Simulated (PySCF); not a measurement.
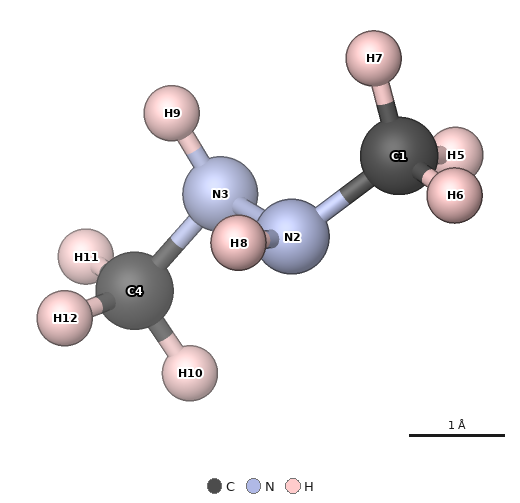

**Figure 1.** The input geometry (ball-and-stick view, seen at a tilt; atoms are numbered from 1 in the order of the input).

## Spin–spin coupling calculation of C2H8N2

The run: spin–spin coupling calculation of C2H8N2 (1,2-dimethylhydrazine). Method and program: BP86/6-31G* indirect spin-spin coupling, non-relativistic, gas phase (PySCF 2.14.0).

The geometry comes from this level: GFN2-xTB. It belongs to a series of runs on one base structure; here: BP86/6-31G*; conv 1e-06. Figures and captions count atoms from 1; the log counts them from 0 in places.

## Input
```
{"job": {"kind": "j", "xc": "BP86", "basis": "6-31G*", "scf": {"conv": 1e-06}}, "charge": 0, "multiplicity": 1}
C      1.810626    -0.124698    -0.154471
N      0.419789    -0.496102    -0.281020
N     -0.421302     0.487111     0.294661
C     -1.789036     0.311321    -0.138106
H      1.945603     0.840591    -0.638439
H      2.413525    -0.871683    -0.666700
H      2.151056    -0.042117     0.889038
H      0.263359    -1.422668     0.131774
H     -0.371380     0.480102     1.319779
H     -1.806638     0.369512    -1.224781
H     -2.388459     1.119998     0.275621
H     -2.225946    -0.652053     0.166616
```

The first line tells a small driver script what to run in PySCF; the rest is the geometry in Å.

Machine: 1 CPU thread, shared host.

Run as:
```bash
OMP_NUM_THREADS=1 python <driver script> task.json out
```

## Output
```
final grid: 87376 points
cycle   1  E = -190.4068391062  dE =  2.165e-01  |g| = 4.749e-01  |ddm| = 2.990e+00
cycle   2  E = -190.3474276764  dE =  5.941e-02  |g| = 6.807e-01  |ddm| = 1.429e+00
cycle   3  E = -190.4677453894  dE = -1.203e-01  |g| = 7.953e-02  |ddm| = 8.791e-01
cycle   4  E = -190.4689233795  dE = -1.178e-03  |g| = 3.222e-02  |ddm| = 1.057e-01
cycle   5  E = -190.4691484557  dE = -2.251e-04  |g| = 4.273e-03  |ddm| = 2.883e-02
cycle   6  E = -190.4691526875  dE = -4.232e-06  |g| = 7.383e-04  |ddm| = 4.857e-03
cycle   7  E = -190.4691528275  dE = -1.401e-07  |g| = 1.059e-04  |ddm| = 1.077e-03
converged SCF energy = -190.4691528275

Indirect spin-spin couplings (Hz)
  i      j    bonds     total        FC       PSO       DSO        SD
  0 C    1 N    1     -8.755    -8.361     0.174    -0.080    -0.487
  0 C    2 N    2     -3.553    -3.713     0.137     0.006     0.017
  0 C    3 C    3      6.390     6.447     0.045    -0.102         -
  0 C    4 H    1    144.364   143.178     0.438     0.748         -
  0 C    5 H    1    136.430   135.078     0.628     0.724         -
  0 C    6 H    1    131.422   130.027     0.639     0.756         -
  0 C    7 H    2      2.494     2.664     0.233    -0.403         -
  0 C    8 H    3     -0.232    -0.196     0.119    -0.155         -
  0 C   10 H    4      0.303     0.431     0.242    -0.369         -
  0 C   11 H    4     -0.448    -0.326     0.234    -0.356         -
  1 N    2 N    1     -7.204    -7.885     0.207     0.041     0.432
  1 N    3 C    2     -3.560    -3.720     0.137     0.006     0.017
  1 N    4 H    2     -0.403    -0.354    -0.105     0.059    -0.003
  1 N    5 H    2     -4.022    -3.951    -0.139     0.066     0.002
  1 N    6 H    2     -0.930    -0.935    -0.114     0.111     0.009
  1 N    7 H    1    -58.046   -55.676    -1.894    -0.432    -0.044
  1 N    8 H    2      0.322     0.324    -0.226     0.162     0.062
  1 N    9 H    3     -0.482    -0.530     0.054    -0.026     0.021
  1 N   10 H    3     -9.204    -9.343    -0.061     0.219    -0.019
  1 N   11 H    3     -2.889    -2.882    -0.042     0.010     0.024
  2 N    3 C    1     -8.742    -8.348     0.174    -0.080    -0.488
  2 N    4 H    3     -0.491    -0.539     0.053    -0.027     0.021
  2 N    5 H    3     -9.185    -9.325    -0.061     0.219    -0.019
  2 N    6 H    3     -2.837    -2.830    -0.042     0.012     0.024
  2 N    7 H    2      0.331     0.333    -0.227     0.163     0.062
  2 N    8 H    1    -58.019   -55.651    -1.892    -0.432    -0.044
  2 N    9 H    2     -0.429    -0.380    -0.105     0.059    -0.003
  2 N   10 H    2     -4.009    -3.938    -0.139     0.067     0.002
  2 N   11 H    2     -0.945    -0.950    -0.115     0.110     0.009
  3 C    5 H    4      0.287     0.414     0.242    -0.369         -
  3 C    6 H    4     -0.444    -0.322     0.234    -0.356         -
  3 C    7 H    3     -0.224    -0.189     0.119    -0.154         -
  3 C    8 H    2      2.504     2.674     0.234    -0.404         -
  3 C    9 H    1    144.432   143.247     0.437     0.747         -
  3 C   10 H    1    136.403   135.052     0.628     0.723         -
  3 C   11 H    1    131.445   130.051     0.638     0.756         -
  4 H    5 H    2    -15.223   -13.991     1.395    -2.628         -
  4 H    6 H    2    -11.545   -10.458     1.329    -2.416         -
  4 H    7 H    3     10.715    12.193     2.223    -3.701         -
  4 H    8 H    4     -0.208     0.296     0.637    -1.140         -
  4 H   10 H    5     -0.411    -0.045     0.559    -0.926         -
  4 H   11 H    5     -0.571    -0.028     0.873    -1.417         -
  5 H    6 H    2    -11.615   -10.457     1.407    -2.564         -
  5 H    7 H    3      0.132     0.497     0.231    -0.597         -
  5 H    8 H    4     -0.887    -0.055     1.156    -1.987         -
  5 H    9 H    5     -0.412    -0.047     0.557    -0.922         -
  5 H   10 H    5     -0.526     0.030     0.911    -1.468         -
  5 H   11 H    5     -0.478    -0.052     0.679    -1.105         -
  6 H    7 H    3      2.465     3.006     0.355    -0.895         -
  6 H    8 H    4      1.884     1.638    -0.728     0.974         -
  6 H    9 H    5     -0.569    -0.026     0.874    -1.417         -
  6 H   10 H    5     -0.477    -0.049     0.681    -1.108         -
  6 H   11 H    5     -0.379     0.048     0.630    -1.057         -
  7 H    8 H    3      2.466     2.947     0.221    -0.702         -
  7 H    9 H    4     -0.203     0.303     0.640    -1.146         -
  7 H   10 H    4     -0.891    -0.060     1.153    -1.983         -
  7 H   11 H    4      1.890     1.639    -0.736     0.987         -
  8 H    9 H    3     10.727    12.204     2.222    -3.700         -
  8 H   10 H    3      0.146     0.511     0.230    -0.595         -
  8 H   11 H    3      2.427     2.971     0.360    -0.904         -
  9 H   10 H    2    -15.205   -13.973     1.395    -2.627         -
  9 H   11 H    2    -11.551   -10.464     1.328    -2.414         -
 10 H   11 H    2    -11.621   -10.465     1.406    -2.562         -
```

## Key numbers

| quantity | value |
| --- | --- |
| outcome | converged |
| total energy | −190.469153 hartree |
| HOMO | −4.50 eV |
| LUMO | 1.48 eV |
| dipole moment | 1.73 D |
| wall time | 4.9 s |
| peak memory | 0.38 GiB |

## Remarks

Settings chosen away from the usual ones: BP86/6-31G*; conv 1e-06.

Hardware: one thread of Arm Neoverse V1. The machine was shared with other jobs.
